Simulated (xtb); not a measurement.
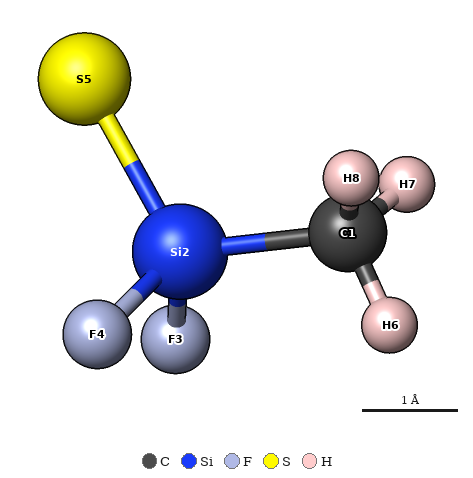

The structure (ball-and-stick view, seen at a tilt; atoms are numbered from 1 in the order of the input). Bond lengths as drawn: C–H 1.09 Å, C–Si 1.88 Å, F–Si 1.60 Å and S–Si 2.12 Å.

# Calculation of the molecule and its ions, with input and output: CH₃F₂SSi

System: CH₃F₂SSi, multiplicity 2, SMILES C[Si](F)(F)[S].
Method: GFN1-xTB, GBSA solvent ether (xtb 6.7.1).

The geometry was optimised with GFN2-xTB.

Input (coord):
```
$coord
     -1.582759012942     -0.578501858532      1.000383215854  c
      1.316515499243      0.343212058755     -0.832991275735  si
      3.791659880017     -0.932598739764      0.342512860088  f
      1.294292320017     -0.886753983981     -3.593673273940  f
      1.900289693662      4.283820151914     -1.159082415800  s
     -1.763416830456     -2.622278456837      1.055638807738  h
     -1.495756022164      0.101572779199      2.935387178426  h
     -3.286800648562      0.183624687530      0.146397082875  h
$end
```

Launched with:
```bash
xtb coord --vip -c 0 -u 1 --gfn 2 --gbsa ether --parallel 1 > out.txt 2> xtb.err
```

The program's output:
```
* xtb version 6.7.1
   ID    Z sym.   atoms
    1    6 c      1
    2   14 si     2
    3    9 f      3, 4
    4   16 s      5
    5    1 h      6-8

           -------------------------------------------------
          |                Calculation Setup                |
           -------------------------------------------------

          program call               : xtb coord --vip -c 0 -u 1 --gfn 2 --gbsa ether --parallel 1
          coordinate file            : coord
          omp threads                :                     1

           -------------------------------------------------
          |                 G F N 1 - x T B                 |
           -------------------------------------------------

      * Hamiltonian:
        H0-scaling (s, p, d)           1.850000    2.250000    2.000000
        zeta-weighting                 0.000000
      * Dispersion:
        s8                             2.400000
        a1                             0.630000
        a2                             5.000000
        s9                             0.000000
      * Repulsion:
        kExp                           1.500000
        rExp                           1.000000
      * Coulomb:
        alpha                          2.000000
        third order                    atomic
        anisotropic                    false
      * Halogen bond correction:
        rad-scale                      1.300000
        damping                        0.440000

      * Solvation model:               GBSA
        Solvent                        ether
        Parameter file                 internal GFN1-xTB/GBSA
        Dielectric constant                7.3000E+00
        Reference state                gsolv [1 M gas/solution]
        Free energy shift                  3.4615E-03 Eh       2.1722E+00 kcal/mol
        Temperature                        2.9815E+02 K
        Density                            7.1300E-01 kg/L
        Solvent mass                       7.4120E+01 g/mol
        Interaction kernel             Still
        Born radius scaling (c1)           1.5964E+00
        Born radii integrator          GBOBC
        Born offset                        2.2998E-02 a0       4.3459E-02 AA
        H-bond correction              true
        Ion screening                  false
        Surface tension                    1.0000E-05 Eh       1.5569E+01 dyn/cm
        Grid points                               230 per atom

          ...................................................
          :                      SETUP                      :
          :.................................................:
          :  # basis functions                  38          :
          :  # atomic orbitals                  36          :
          :  # shells                           18          :
          :  # electrons                        31          :
          :  # halogen bonds                     0          :
          :  max. iterations                   250          :
          :  Hamiltonian                  GFN1-xTB          :
          :  restarted?                      false          :
          :  GBSA solvation                   true          :
          :  PC potential                    false          :
          :  electronic temp.          300.0000000     K    :
          :  accuracy                    1.0000000          :
          :  -> integral cutoff          0.2500000E+02      :
          :  -> integral neglect         0.1000000E-07      :
          :  -> SCF convergence          0.1000000E-05 Eh   :
          :  -> wf. convergence          0.2000000E-04 e    :
          :  Broyden damping             0.4000000          :
          :  net charge                          0          :
          :  unpaired electrons                  1          :
          ...................................................

 iter      E             dE          RMSdq      gap      omega  full diag
   1    -19.7977067 -0.197977E+02  0.787E+00    7.25       0.0  T
   2    -19.7992180 -0.151128E-02  0.462E+00    7.63       1.0  T
   3    -19.7813016  0.179164E-01  0.138E+00    7.06       1.0  T
   4    -19.8013659 -0.200643E-01  0.348E-01    7.47       1.0  T
   5    -19.8018530 -0.487168E-03  0.177E-01    7.55       1.0  T
   6    -19.8019273 -0.742502E-04  0.971E-02    7.61       1.0  T
   7    -19.8020117 -0.844556E-04  0.499E-02    7.56       1.0  T
   8    -19.8020326 -0.209147E-04  0.991E-04    7.58      35.7  T
   9    -19.8020326 -0.246358E-08  0.442E-04    7.58      80.0  T
  10    -19.8020326  0.157755E-08  0.649E-04    7.58      54.5  T
  11    -19.8020326 -0.366121E-08  0.797E-05    7.58     443.5  T
  12    -19.8020326 -0.584066E-10  0.198E-06    7.58   17860.1  T

   *** convergence criteria satisfied after 12 iterations ***

         #    Occupation            Energy/Eh            Energy/eV
      -------------------------------------------------------------
         1        2.0000           -0.8603565             -23.4115
       ...           ...                  ...                  ...
        10        2.0000           -0.5244705             -14.2716
        11        2.0000           -0.5174754             -14.0812
        12        2.0000           -0.5126808             -13.9508
        13        2.0000           -0.4971661             -13.5286
        14        2.0000           -0.4485550             -12.2058
        15        1.6427           -0.4351769             -11.8418
        16        1.3573           -0.4340611             -11.8114 (HOMO)
        17                         -0.1555594              -4.2330 (LUMO)
        18                         -0.1336308              -3.6363
        19                         -0.1217926              -3.3141
        20                         -0.0961262              -2.6157
        21                         -0.0621389              -1.6909
       ...                                ...                  ...
        36                          0.8895602              24.2062
      -------------------------------------------------------------
                  HL-Gap            0.2785017 Eh            7.5784 eV
             Fermi-level           -0.3647146 Eh           -9.9244 eV

 SCC (total)                   0 d,  0 h,  0 min,  0.008 sec
 SCC setup                      ...        0 min,  0.000 sec (  2.374%)
 Dispersion                     ...        0 min,  0.000 sec (  0.573%)
 classical contributions        ...        0 min,  0.000 sec (  0.088%)
 integral evaluation            ...        0 min,  0.002 sec ( 21.517%)
 iterations                     ...        0 min,  0.003 sec ( 38.742%)
 molecular gradient             ...        0 min,  0.003 sec ( 34.957%)
 printout                       ...        0 min,  0.000 sec (  1.550%)

         :::::::::::::::::::::::::::::::::::::::::::::::::::::
         ::                     SUMMARY                     ::
         :::::::::::::::::::::::::::::::::::::::::::::::::::::
         :: total energy             -19.704192282200 Eh    ::
         :: w/o Gsasa/hb/shift       -19.700422693215 Eh    ::
         :: gradient norm              0.032810812940 Eh/a0 ::
         :: HOMO-LUMO gap              7.578418105543 eV    ::
         ::.................................................::
         :: SCC energy               -19.802032644800 Eh    ::
         :: -> electrostatic           0.030890066301 Eh    ::
         :: -> Gsolv                  -0.007537703290 Eh    ::
         ::    -> Gelec               -0.003768114305 Eh    ::
         ::    -> Gsasa               -0.006871846598 Eh    ::
         ::    -> Ghb                 -0.000359288196 Eh    ::
         ::    -> Gshift               0.003461545808 Eh    ::
         :: repulsion energy           0.100463872700 Eh    ::
         :: dispersion energy         -0.002623510100 Eh    ::
         :: halogen bond corr.         0.000000000000 Eh    ::
         :: add. restraining           0.000000000000 Eh    ::
         :: total charge              -0.000000000000 e     ::
         :::::::::::::::::::::::::::::::::::::::::::::::::::::

           -------------------------------------------------
          |        vertical delta SCC IP calculation        |
           -------------------------------------------------

 iter      E             dE          RMSdq      gap      omega  full diag
   1    -19.2055521 -0.192056E+02  0.298E+00    0.03       0.0  T
   2    -18.9247686  0.280784E+00  0.616E+00    1.05       1.0  T
   3    -19.2971901 -0.372421E+00  0.133E+00    0.13       1.0  T
   4    -19.2326293  0.645608E-01  0.245E+00    0.00       1.0  T
   5    -19.2749177 -0.422884E-01  0.173E+00    0.16       1.0  T
   6    -19.2224213  0.524964E-01  0.249E+00    0.01       1.0  T
   7    -19.3101835 -0.877622E-01  0.117E-01    0.08       1.0  T
   8    -19.3014723  0.871121E-02  0.811E-01    0.11       1.0  T
   9    -19.3090152 -0.754287E-02  0.309E-01    0.06       1.0  T
  10    -19.3102801 -0.126497E-02  0.459E-02    0.07       1.0  T
  11    -19.3102967 -0.165769E-04  0.239E-02    0.07       1.5  T
  12    -19.3102787  0.179812E-04  0.425E-02    0.08       1.0  T
  13    -19.3103030 -0.242565E-04  0.448E-03    0.07       7.9  T
  14    -19.3103032 -0.185826E-06  0.252E-03    0.07      14.0  T
  15    -19.3103032 -0.672377E-07  0.115E-03    0.07      30.6  T
  16    -19.3103033 -0.182064E-07  0.232E-05    0.07    1524.4  T
  17    -19.3103033 -0.343547E-11  0.170E-05    0.07    2084.3  T
     SCC iter.                  ...        0 min,  0.004 sec
     gradient                   ...        0 min,  0.003 sec
------------------------------------------------------------------------
empirical IP shift (eV):    4.8455
delta SCC IP (eV):    8.5351
------------------------------------------------------------------------
           -------------------------------------------------
          |                Property Printout                |
           -------------------------------------------------

    * Orbital Energies and Occupations

         #    Occupation            Energy/Eh            Energy/eV
      -------------------------------------------------------------
         1        2.0000           -0.9893642             -26.9220
       ...           ...                  ...                  ...
         3        2.0000           -0.9171427             -24.9567
         4        2.0000           -0.7254398             -19.7402
         5        2.0000           -0.6740275             -18.3412
         6        2.0000           -0.6383119             -17.3694
         7        2.0000           -0.6306846             -17.1618
         8        2.0000           -0.6258218             -17.0295
         9        2.0000           -0.6229355             -16.9509
        10        2.0000           -0.6102292             -16.6052
        11        2.0000           -0.6029007             -16.4058
        12        2.0000           -0.5988804             -16.2964
        13        2.0000           -0.5904164             -16.0660
        14        1.9933           -0.5534686             -15.0606
        15        1.6156           -0.5494224             -14.9505 (HOMO)
        16        0.3911           -0.5467144             -14.8769 (LUMO)
        17                         -0.2563517              -6.9757
        18                         -0.2259367              -6.1481
        19                         -0.2116746              -5.7600
        20                         -0.2046007              -5.5675
        21                         -0.1701185              -4.6292
        22                         -0.1700560              -4.6275
        23                         -0.1539342              -4.1888
        24                         -0.1535299              -4.1778
        25                         -0.0916868              -2.4949
        26                         -0.0842383              -2.2922
       ...                                ...                  ...
        36                          0.7868309              21.4108
      -------------------------------------------------------------
                  HL-Gap            0.0027080 Eh            0.0737 eV
             Fermi-level           -0.5480582 Eh          -14.9134 eV

  Mulliken/CM5 charges         n(s)   n(p)   n(d)
     1      0.03155 -0.07674   1.058  2.910  0.000
     2      0.68501  0.55763   1.050  1.128  1.136
     3     -0.16623 -0.14470   1.753  5.413  0.000
     4     -0.16617 -0.14463   1.753  5.413  0.000
     5      0.15603  0.18205   1.940  3.911 -0.007
     6      0.17418  0.22999   0.826  0.000  0.000
     7      0.14307  0.19845   0.857  0.000  0.000
     8      0.14256  0.19794   0.857  0.000  0.000

Wiberg/Mayer (AO) data.
largest (>0.10) Wiberg bond orders for each atom

 ---------------------------------------------------------------------------
     #   Z sym  total        # sym  WBO       # sym  WBO       # sym  WBO
 ---------------------------------------------------------------------------
     1   6      3.734 --     8      0.922     7      0.921     6      0.866
                             2      0.748     5      0.258
     2  14      4.659 --     4      1.282     3      1.282     5      1.194
                             1      0.748
     3   9      1.384 --     2      1.282
     4   9      1.384 --     2      1.282
     5  16      1.589 --     2      1.194     1      0.258
     6   1      0.951 --     1      0.866
     7   1      0.975 --     1      0.921
     8   1      0.975 --     1      0.922
 ---------------------------------------------------------------------------

Topologies differ in total number of bonds
Writing topology from bond orders to xtbtopo.mol

 dipole moment from electron density (au)
     X       Y       Z
  -0.9345   0.7625   0.6014  total (Debye):    3.426

           -------------------------------------------------
          | TOTAL ENERGY              -19.212462889622 Eh   |
          | GRADIENT NORM               0.067703175044 Eh/α |
          | HOMO-LUMO GAP               0.073688977258 eV   |
           -------------------------------------------------

------------------------------------------------------------------------
------------------------------------------------------------------------
 total:
 *  cpu-time:     0 d,  0 h,  0 min,  0.021 sec
 * ratio c/w:     1.000 speedup
 SCF:
 *  cpu-time:     0 d,  0 h,  0 min,  0.016 sec
 * ratio c/w:     1.000 speedup
```

Standard error:
```
normal termination of xtb
```

Key numbers:

| quantity | value |
| --- | --- |
| outcome | converged |
| electrons treated | 31 |
| total energy | −19.704192 hartree |
| dispersion energy | −0.002624 hartree |
| solvation energy | −0.007538 hartree |
| basis functions | 38 |
| hardware | 1 thread of Arm Neoverse V1, 24 GiB of memory available, shared host |
| peak memory | 0.078 GiB |
